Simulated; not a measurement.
# Ca on Ti(0001): change of the work function, part 3 of 6

Aim: the work function of Ti(0001) at several coverages of Ca (top site), and the dipole that each adsorbate carries.

Plane-wave DFT, PBE, built-in PAW (the session's first sound run).

So far, work function, upper face (eV): step 2 (the clean slab) 4.37.

### Step 3. The covered slab, k-mesh 4×4×1, coverage 0.111 ML (continued)

Step by step:

| step | energy less that of the first step (eV) | largest force component (eV/Å) |
| --- | --- | --- |
| 1 | 0.0000 | 1.3640 |
| 2 | -0.2932 | 1.4484 |
| 3 | -0.5892 | 1.2746 |
| 4 | -0.8189 | 0.9227 |
| 5 | -0.9900 | 0.4741 |
| 6 | -1.0750 | 0.3256 |
| 7 | -1.0911 | 0.2144 |
| 8 | -1.0949 | 0.0549 |
| 9 | -1.0947 | 0.0852 |
| 10 | -1.0954 | 0.0089 |

Relaxation step 9 was tried and not accepted.

Forces are held to the 6 operations that the run works with; a distortion that breaks them can't arise in this run.

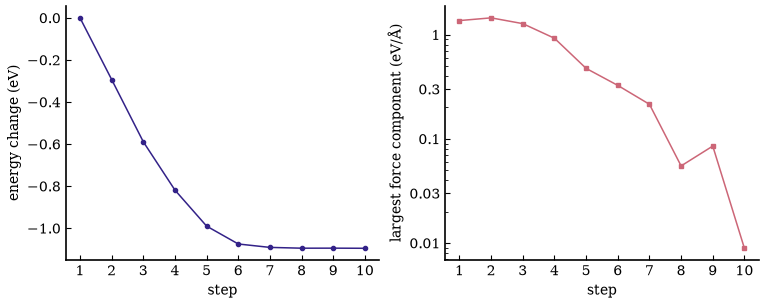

Energy and largest force along the relaxation.

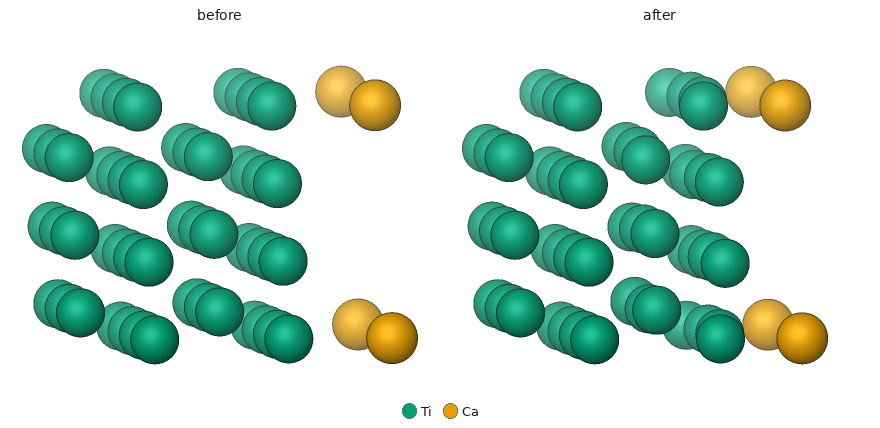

The structure before and after the relaxation, drawn at the same scale.

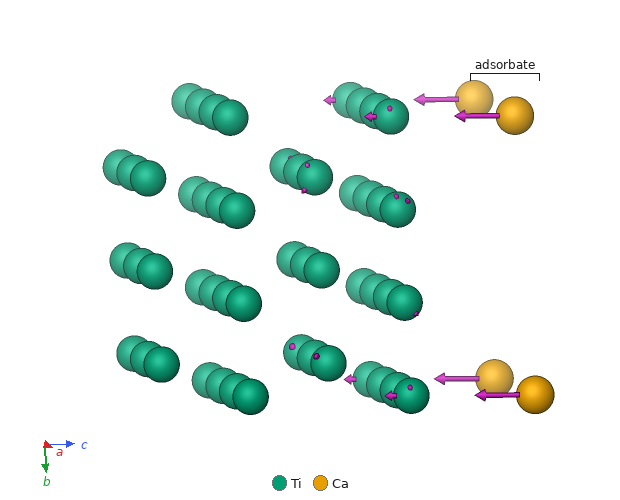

Displacements in the relaxation, exaggerated; the longest in the cell stands for 1.02 Å. Some periodic images of atoms are drawn too.

The atoms that moved most (Å):

| atom | dx | dy | dz | length |
| --- | --- | --- | --- | --- |
| Ca37 | 0.000 | 0.000 | -1.021 | 1.021 |
| Ti4 | 0.000 | 0.000 | -0.284 | 0.284 |
| Ti35 | -0.093 | -0.054 | -0.088 | 0.139 |
| Ti11 | 0.093 | -0.054 | -0.088 | 0.139 |
| Ti27 | 0.000 | 0.108 | -0.088 | 0.139 |
| Ti32 | 0.051 | -0.050 | 0.069 | 0.099 |
| Ti8 | -0.051 | -0.050 | 0.069 | 0.099 |
| Ti28 | 0.069 | -0.019 | 0.069 | 0.099 |

Final coordinates:

```
Ti Ca
1.0
     8.85000    0.00000    0.00000
     4.42500    7.66432    0.00000
     0.00000    0.00000   28.44928
Ti Ca
36 1
Direct
  0.22222 0.22222 0.31635
  0.00000 0.00000 0.39868
  0.21800 0.21800 0.48412
  0.00000 0.00000 0.54967
  0.22222 0.55556 0.31635
  0.00000 0.33333 0.39868
  0.21800 0.56400 0.48412
  0.99754 0.32679 0.56207
  0.22222 0.88889 0.31635
  0.00000 0.66667 0.39868
  0.23625 0.88187 0.48032
  0.99754 0.67567 0.56207
  0.55556 0.22222 0.31635
  0.33333 0.00000 0.39868
  0.56400 0.21800 0.48412
  0.32679 0.99754 0.56207
  0.55556 0.55556 0.31635
  0.33333 0.33333 0.39868
  0.55230 0.55230 0.48439
  0.33333 0.33333 0.55823
  0.55556 0.88889 0.31635
  0.33333 0.66667 0.39868
  0.55230 0.89541 0.48439
  0.32679 0.67567 0.56207
  0.88889 0.22222 0.31635
  0.66667 0.00000 0.39868
  0.88187 0.23625 0.48032
  0.67567 0.99754 0.56207
  0.88889 0.55556 0.31635
  0.66667 0.33333 0.39868
  0.89541 0.55230 0.48439
  0.67567 0.32679 0.56207
  0.88889 0.88889 0.31635
  0.66667 0.66667 0.39868
  0.88187 0.88187 0.48032
  0.66667 0.66667 0.56011
  0.00000 0.00000 0.64777
```

This step gave:

```yaml
energy_at_zero_smearing: -91788.6483 eV
work_function_upper_face: 2.802 eV
work_function_lower_face: 4.416 eV
dipole_along_the_normal: 0.6049 e·Å
step_between_the_vacuum_levels: -1.614 eV
```

Running mean over 2.342 Å of the planar mean; the ramp of the sawtooth is left out. Table of electron's electrostatic potential energy less the Fermi level by z:

| z (Å) | electron's electrostatic potential energy less the Fermi level (eV) |
| --- | --- |
| 4 | 4.41 |
| 5 | 4.40 |
| 6 | 4.23 |
| 7 | 2.89 |
| 8 | -3.14 |
| 9 | -6.74 |
| 10 | -6.59 |
| 11 | -6.58 |
| 12 | -6.43 |
| 13 | -6.37 |
| 14 | -6.92 |
| 15 | -7.47 |
| 16 | -6.69 |
| 17 | -3.10 |
| 18 | 1.34 |
| 19 | 1.92 |
| 20 | 2.50 |
| 21 | 2.76 |
| 22 | 2.80 |
| 23 | 2.80 |
| 24 | 2.80 |
| 25 | 2.80 |

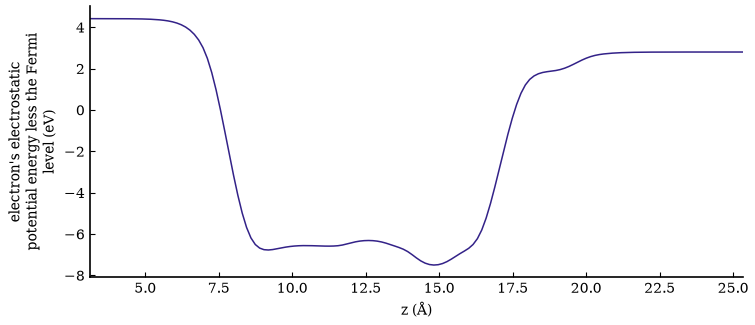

Electron's electrostatic potential energy less the Fermi level against z.

The relaxation took 10 steps and lowered the energy by 1.1 eV; the largest force on the free atoms ends at 0.0089 eV/Å.

The covered face has 2.80 eV, -1.57 eV against the clean one; the bare back face has moved by -0.01 eV, a measure of how thin the slab is.

### Step 4. Adsorbate added, k-mesh 6×6×1, coverage 0.25 ML

System of this step: Ca/Ti(0001). The cell holds 17 atoms: 16 Ti and 1 Ca. Cell: a = 5.900 Å, b = 5.900 Å, c = 28.449 Å, α = 90.0°, β = 90.0°, γ = 60.0°. Vacuum lies along c.

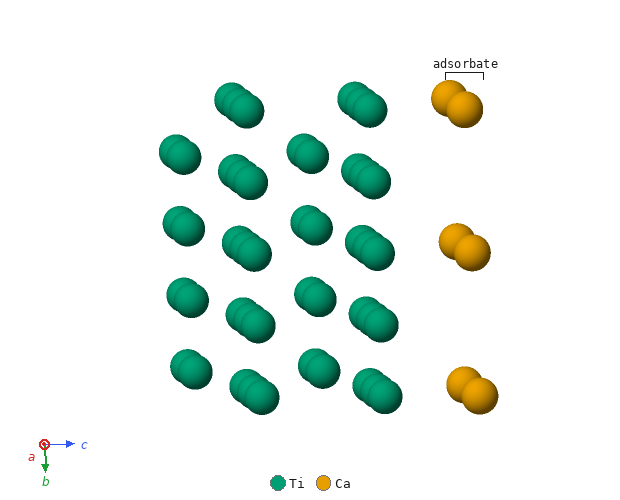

The cell of this step (titanium teal, calcium orange). 1×2×1 cells are drawn. Some periodic images of atoms are drawn too.

Another coverage, to see how the dipoles act on each other as their distance changes.

Contents of input.yaml:

```yaml
crystal:
  lattice:
    - [5.9, 0.0, 0.0]
    - [2.95, 5.1095498824, 0.0]
    - [0.0, 0.0, 28.4492788465]
  atoms:
    - { symbol: Ti, position: [0.3333333333, 0.3333333333, 0.3163524829] }
    - { symbol: Ti, position: [0.0, 0.0, 0.398684974] }
    - { symbol: Ti, position: [0.3333333333, 0.3333333333, 0.4834078222] }
    - { symbol: Ti, position: [0.0, 0.0, 0.5596373438] }
    - { symbol: Ti, position: [0.3333333333, 0.8333333333, 0.3163524829] }
    - { symbol: Ti, position: [0.0, 0.5, 0.398684974] }
    - { symbol: Ti, position: [0.3333333333, 0.8333333333, 0.4834078222] }
    - { symbol: Ti, position: [0.0, 0.5, 0.5596373438] }
    - { symbol: Ti, position: [0.8333333333, 0.3333333333, 0.3163524829] }
    - { symbol: Ti, position: [0.5, 0.0, 0.398684974] }
    - { symbol: Ti, position: [0.8333333333, 0.3333333333, 0.4834078222] }
    - { symbol: Ti, position: [0.5, 0.0, 0.5596373438] }
    - { symbol: Ti, position: [0.8333333333, 0.8333333333, 0.3163524829] }
    - { symbol: Ti, position: [0.5, 0.5, 0.398684974] }
    - { symbol: Ti, position: [0.8333333333, 0.8333333333, 0.4834078222] }
    - { symbol: Ti, position: [0.5, 0.5, 0.5596373438] }
    - { symbol: Ca, position: [0.0, 0.0, 0.6836475171] }
kpoints:
  mp_grid: { grid: [6, 6, 1] }
hamiltonian:
  xc: pbe
scf:
  occupations: { method: fermi_dirac, width: 0.1 }
  convergence: { dr2_threshold: 1.0e-08 }
efield:
  axis: 3
  dipole_correction: true
  ramp_position: 0.97
  ramp_width: 0.06
relax:
  f_tol: 0.02
  max_steps: 60
  constraints: [{ sites: [0, 1, 4, 5, 8, 9, 12, 13] }]
output:
  bader: true
  dos: { projected: true, e_range: [-8, 4] }
  write_potential: true
  write_density: true
  volumetric_format: npy
  elf: true
```

Run with:

```sh
> dft run input.yaml --threads 8 --pin off --max-ram 12288MiB --backend cpu --events-out ev --progress --plain --runs-dir out
```

Numbers of over 12 decimals in the logs are rounded to 6 here.

The program printed:

```text
[...]
Crystal: 17 atoms, lattice volume = 857.642 Å³
Basis set: ecut = 420 eV, 16703 PW (Γ), exchange–correlation on 80×80×384 points (8 copies of the dense FFT grid, shifted against one another)
Bands: 122, of which v1, the nominal top of the filled ones, is band 101 counted from 1 (100 counted from 0)
Symmetry: 6 space group operations
[...]
k-points: 7 of 36 (time reversal used)
[...]
SCF iter   1: F=—  HF=-41805.455168 eV  |F-HF|=—  |Δ(HF+E_count)|=         —  Δρ=1.47e-2  dr2=9.92e1  ethr=1.77e-3  p=0.496 e·Å  D=1.05e-1 V/Å  ΔV_dip=-2.98 eV  dr2_dipole=7.50e1  V_vac-E_F(+/−)=1.24/4.22 eV  ⟨swp⟩=16.1  Hψ=5528  notcnv=0
[...]
SCF iter  13: F=-41804.226395 eV  HF=-41804.226395 eV  |F-HF|=3.40e-9  |Δ(HF+E_count)|=   1.49e-8  Δρ=2.35e-7  dr2=3.03e-9  ethr=4.95e-12  p=0.277 e·Å  D=5.84e-2 V/Å  ΔV_dip=-1.66 eV  dr2_dipole=2.18e-9  V_vac-E_F(+/−)=2.76/4.42 eV  ⟨swp⟩=15.7  Hψ=7996  notcnv=0
SCF 1 converged in 13 iterations: F = -41804.226395 eV  dr2 = 3.03e-9
[...]
relax step   1: F+E_penalty+E_count = -41804.22639538 eV  Δ(F+E_penalty+E_count) = +0.000e0 eV  max|allowed force component| = 1.182e0 eV/Å  Δτ_max = 0.0000 Å  (13 SCF iters, accepted)
[...]
SCF iter  10: F=-41804.515935 eV  HF=-41804.515935 eV  |F-HF|=9.46e-10  |Δ(HF+E_count)|=   4.88e-9  Δρ=7.37e-7  dr2=7.67e-9  ethr=1.00e-12  p=0.307 e·Å  D=6.48e-2 V/Å  ΔV_dip=-1.84 eV  dr2_dipole=9.85e-10  V_vac-E_F(+/−)=2.57/4.41 eV  ⟨swp⟩=9.6  Hψ=7279  notcnv=0
SCF 2 converged in 10 iterations: F = -41804.515935 eV  dr2 = 7.67e-9
relax step   2: F+E_penalty+E_count = -41804.51593513 eV  Δ(F+E_penalty+E_count) = -2.895e-1 eV  max|allowed force component| = 1.310e0 eV/Å  Δτ_max = 0.1947 Å  (10 SCF iters, accepted)
SCF iter   1: F=—  HF=-41804.834056 eV  |F-HF|=—  |Δ(HF+E_count)|=         —  Δρ=3.82e-3  dr2=1.15e0  ethr=2.33e-3  p=0.307 e·Å  D=6.48e-2 V/Å  ΔV_dip=-1.84 eV  dr2_dipole=7.60e-2  V_vac-E_F(+/−)=2.58/4.42 eV  ⟨swp⟩=5.3  Hψ=1806  notcnv=0
[...]
SCF iter  10: F=-41804.792561 eV  HF=-41804.792561 eV  |F-HF|=5.28e-9  |Δ(HF+E_count)|=   2.29e-8  Δρ=6.42e-7  dr2=8.51e-9  ethr=4.95e-12  p=0.340 e·Å  D=7.16e-2 V/Å  ΔV_dip=-2.04 eV  dr2_dipole=1.23e-9  V_vac-E_F(+/−)=2.37/4.41 eV  ⟨swp⟩=10.4  Hψ=6881  notcnv=0
SCF 3 converged in 10 iterations: F = -41804.792561 eV  dr2 = 8.51e-9
[...]
relax step   3: F+E_penalty+E_count = -41804.79256149 eV  Δ(F+E_penalty+E_count) = -2.766e-1 eV  max|allowed force component| = 1.167e0 eV/Å  Δτ_max = 0.1924 Å  (10 SCF iters, accepted)
[...]
relax step   4: F+E_penalty+E_count = -41805.00635871 eV  Δ(F+E_penalty+E_count) = -2.138e-1 eV  max|allowed force component| = 8.256e-1 eV/Å  Δτ_max = 0.1950 Å  (9 SCF iters, accepted)
[...]
relax step   5: F+E_penalty+E_count = -41805.14401131 eV  Δ(F+E_penalty+E_count) = -1.377e-1 eV  max|allowed force component| = 4.881e-1 eV/Å  Δτ_max = 0.2000 Å  (9 SCF iters, accepted)
[...]
relax step   6: F+E_penalty+E_count = -41805.18941251 eV  Δ(F+E_penalty+E_count) = -4.540e-2 eV  max|allowed force component| = 8.403e-2 eV/Å  Δτ_max = 0.1867 Å  (9 SCF iters, accepted)
SCF iter   1: F=—  HF=-41805.190594 eV  |F-HF|=—  |Δ(HF+E_count)|=         —  Δρ=5.30e-4  dr2=6.59e-3  ethr=4.72e-5  p=0.365 e·Å  D=7.70e-2 V/Å  ΔV_dip=-2.19 eV  dr2_dipole=1.10e-4  V_vac-E_F(+/−)=2.23/4.42 eV  ⟨swp⟩=2.0  Hψ=1325  notcnv=0
[...]
SCF iter   7: F=-41805.190191 eV  HF=-41805.190191 eV  |F-HF|=1.25e-8  |Δ(HF+E_count)|=   3.83e-8  Δρ=5.69e-7  dr2=4.35e-9  ethr=4.95e-12  p=0.365 e·Å  D=7.70e-2 V/Å  ΔV_dip=-2.19 eV  dr2_dipole=5.31e-12  V_vac-E_F(+/−)=2.22/4.42 eV  ⟨swp⟩=9.4  Hψ=6636  notcnv=0
SCF 7 converged in 7 iterations: F = -41805.190191 eV  dr2 = 4.35e-9
relax step   7: F+E_penalty+E_count = -41805.19019124 eV  Δ(F+E_penalty+E_count) = -7.787e-4 eV  max|allowed force component| = 8.903e-3 eV/Å  Δτ_max = 0.0088 Å  (7 SCF iters, accepted)
[...]
WARN: The output density's exchange-correlation potential varies sharply where the density is thin. Do not read a vacuum level from v_tot or v_xc, or from such a field of the output density. On a cell that repeats whose density bears no net charge and no dipole along the vacuum's axis use v_es (v_loc + v_h of the components); under efield.dipole_correction with no amplitude use v_es + v_field, which holds any externa [...]
SCF converged after 7 iterations
Free energy (F): -41805.190191 eV
[...]
Internal energy: -41804.195378 eV  (E = F + TS)
E sigma→0 (E₀):  -41804.692784 eV
Entropy (-TS):   -0.994813 eV (-58.518 meV/atom)
Fermi energy:    2.612165 eV
Dipole field:    D = 0.077036 V/Å  (p = 0.365124 e·Å, saw-weighted, corrected)
Work function:   Φ+ = 2.2234 eV   Φ− = 4.4151 eV
[...]
--- Forces (eV/Å), atoms counted from 1 ---
  atom   1  Ti     0.00000000     0.00000000     0.59581002
  atom   2  Ti    -0.00000000    -0.00000000    -0.75631850
  atom   3  Ti    -0.00000000     0.00000000     0.00091439
  atom   4  Ti    -0.00000000    -0.00000000     0.00204500
  atom   5  Ti    -0.03628714     0.02095039     0.57479122
  atom   6  Ti     0.05821254    -0.03360903    -0.52226855
  atom   7  Ti     0.00771060    -0.00445171    -0.00018480
  atom   8  Ti     0.00734235    -0.00423911     0.00035781
  atom   9  Ti     0.00000000    -0.04190078     0.57479122
  atom  10  Ti    -0.00000000     0.06721805    -0.52226855
  atom  11  Ti    -0.00000000     0.00890343    -0.00018480
  atom  12  Ti     0.00000000     0.00847822     0.00035781
  atom  13  Ti     0.03628714     0.02095039     0.57479122
  atom  14  Ti    -0.05821254    -0.03360903    -0.52226855
  atom  15  Ti    -0.00771060    -0.00445171    -0.00018480
  atom  16  Ti    -0.00734235    -0.00423911     0.00035781
  atom  17  Ca    -0.00000000     0.00000000    -0.00053231
  max |Σ_I F_I| component: 5.66e-6 eV/Å
--- Band table (eV; the first three rows and the last of 7) ---
  k-point 0: bands = [... 97 lower, 2.6956, 2.9442, 2.9678, 2.9678, 2.9685, 3.1078, 3.1766, 3.1766, ... 17 higher]
  k-point 1: bands = [... 97 lower, 2.6756, 2.7551, 2.8261, 2.8559, 2.8595, 2.9908, 3.0916, 3.0983, ... 17 higher]
  k-point 2: bands = [... 97 lower, 2.4173, 2.5024, 2.6157, 2.6168, 2.6762, 2.7016, 2.8091, 2.8517, ... 17 higher]
  k-point 6: bands = [... 97 lower, 2.2182, 2.2459, 2.3014, 2.3336, 2.3583, 2.5475, 2.5615, 2.5743, ... 17 higher]
--- Relaxed structure (7 steps of the walk, 7 accepted, 0 SCFs on fresh bases) ---
  F+E_penalty+E_count = -41805.19019124 eV   max|allowed force component| = 8.903e-3 eV/Å
  atoms:
    - { symbol: Ti, position: [0.333333, 0.333333, 0.3163524829] }
    - { symbol: Ti, position: [0, 0, 0.398684974] }
    - { symbol: Ti, position: [0.333333, 0.333333, 0.486481] }
    - { symbol: Ti, position: [-4.817429758039813e-18, 0, 0.551844] }
    - { symbol: Ti, position: [0.333333, 0.833333, 0.3163524829] }
    - { symbol: Ti, position: [0.0, 0.5, 0.398684974] }
    - { symbol: Ti, position: [0.344550, 0.827725, 0.481548] }
    - { symbol: Ti, position: [-0.00524448, 0.502622, 0.563975] }
    - { symbol: Ti, position: [0.833333, 0.333333, 0.3163524829] }
    - { symbol: Ti, position: [0.5, 0, 0.398684974] }
    - { symbol: Ti, position: [0.827725, 0.344550, 0.481548] }
    - { symbol: Ti, position: [0.502622, -0.00524448, 0.563975] }
    - { symbol: Ti, position: [0.833333, 0.833333, 0.3163524829] }
    - { symbol: Ti, position: [0.500000, 0.5, 0.398684974] }
    - { symbol: Ti, position: [0.827725, 0.827725, 0.481548] }
    - { symbol: Ti, position: [0.502622, 0.502622, 0.563975] }
    - { symbol: Ca, position: [-2.1100217198368375e-17, 0, 0.649513] }
--- Bader charges: 17 sites ---
  site symbol  charge [e]  shift [e] shared [e]
     0     Ti     -0.0580     0.0000    -0.0688
     1     Ti      0.0719     0.0000     0.0719
     2     Ti      0.2170     0.0000     0.2164
     3     Ti     -0.7760     0.0000    -0.7760
     4     Ti     -0.0619     0.0000    -0.0619
     5     Ti      0.0632     0.0000     0.0613
     6     Ti     -0.0459     0.0000    -0.0459
     7     Ti     -0.0610     0.0000    -0.0610
     8     Ti     -0.0619     0.0000    -0.0619
     9     Ti      0.0633     0.0000     0.0614
    10     Ti     -0.0459     0.0000    -0.0459
    11     Ti     -0.0610     0.0000    -0.0610
    12     Ti     -0.0619     0.0000    -0.0619
    13     Ti      0.0636     0.0000     0.0617
    14     Ti     -0.0566     0.0000    -0.0566
    15     Ti     -0.0609     0.0000    -0.0609
    16     Ca      0.8891     0.0000     0.8891
  maxima off the nuclei: 1, with 0.0172 electrons
  on the straight line to a nucleus their density falls by 2.1e-5 of itself; PAW files or a low cutoff
  can make one that falls by little (a run on other files and one at a higher cutoff tell): if they did, read the shared
  charge, to which what the maxima have on the atom's side is counted
  estimated error of the sums over rays = 6.6e-4 e
```

Wall time 1.8 min (8 threads of Intel Xeon Platinum 8223CL at 3.00GHz (Skylake/Cascade Lake), shared host); peak memory 3.6 GiB.

Step by step:

| step | energy less that of the first step (eV) | largest force component (eV/Å) |
| --- | --- | --- |
| 1 | 0.0000 | 1.1823 |
| 2 | -0.2895 | 1.3105 |
| 3 | -0.5662 | 1.1670 |
| 4 | -0.7800 | 0.8256 |
| 5 | -0.9176 | 0.4881 |
| 6 | -0.9630 | 0.0840 |
| 7 | -0.9638 | 0.0089 |

Forces are held to the 6 operations that the run works with; a distortion that breaks them can't arise in this run.

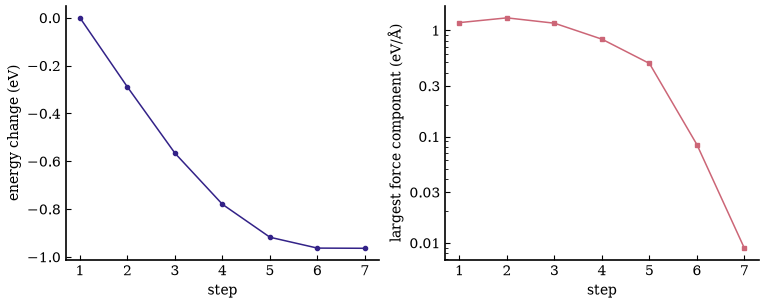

Energy and largest force along the relaxation.

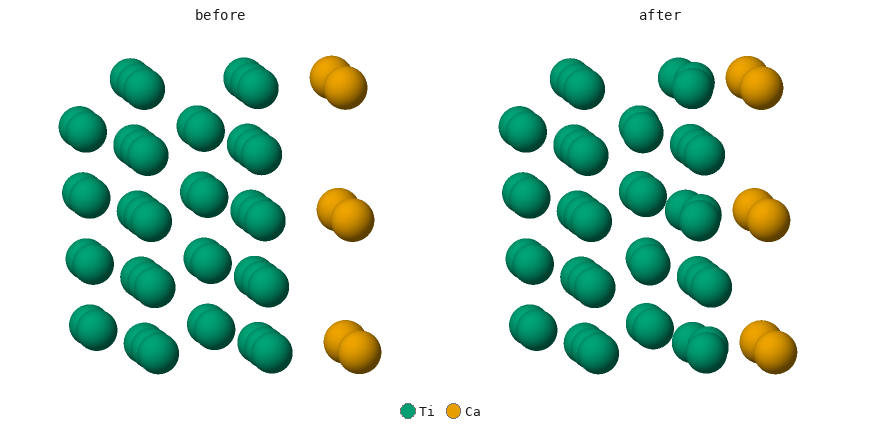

The structure before and after the relaxation, drawn at the same scale.

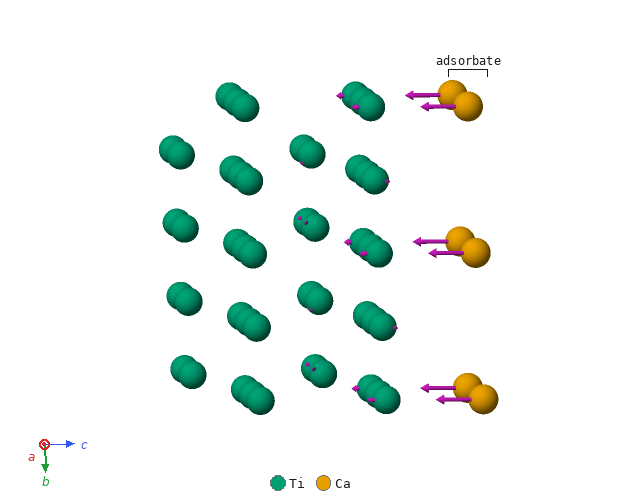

Displacements in the relaxation, exaggerated; the longest in the cell stands for 0.97 Å. 1×2×1 cells are drawn. Some periodic images of atoms are drawn too.

The atoms that moved most (Å):

| atom | dx | dy | dz | length |
| --- | --- | --- | --- | --- |
| Ca17 | 0.000 | 0.000 | -0.971 | 0.971 |
| Ti4 | 0.000 | 0.000 | -0.222 | 0.222 |
| Ti12 | 0.000 | -0.027 | 0.123 | 0.126 |
| Ti8 | -0.023 | 0.013 | 0.123 | 0.126 |
| Ti16 | 0.023 | 0.013 | 0.123 | 0.126 |
| Ti3 | 0.000 | 0.000 | 0.087 | 0.087 |
| Ti15 | -0.050 | -0.029 | -0.053 | 0.078 |
| Ti7 | 0.050 | -0.029 | -0.053 | 0.078 |

This step gave:

```
energy at zero smearing        : -41804.6928 eV
work function, upper face      : 2.223 eV
work function, lower face      : 4.415 eV
dipole along the normal        : 0.3651 e·Å
step between the vacuum levels : -2.192 eV
```

Running mean over 2.342 Å of the planar mean; the ramp of the sawtooth is left out. Electron's electrostatic potential energy less the Fermi level against z:

| z (Å) | electron's electrostatic potential energy less the Fermi level (eV) |
| --- | --- |
| 4 | 4.41 |
| 6 | 4.23 |
| 8 | -3.14 |
| 10 | -6.59 |
| 12 | -6.44 |
| 14 | -6.87 |
| 16 | -6.58 |
| 18 | -0.556 |
| 20 | 1.19 |
| 22 | 2.18 |
| 24 | 2.22 |

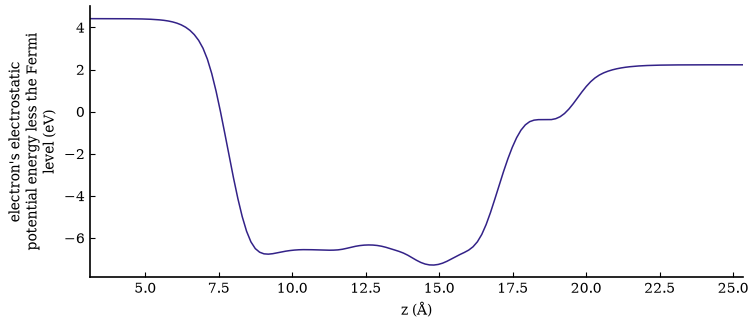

Electron's electrostatic potential energy less the Fermi level against z.

(Part 3 of 6 ends here.)

[Logs are printed without paths, hosts, clocks, repeated set-up lines and the standing remarks that a program may print on its own settings, such as how far it seeks lower states.]

[Hosts, paths, dates, database ids (printed as entryN), source tags and the programs' standing remarks are cut or masked in the printed files.]

[Maps of the electrostatic potential energy from the program leave out the sawtooth potential of an applied field or a dipole correction, so their vacuum need not be flat; planar profiles and work functions include it.]
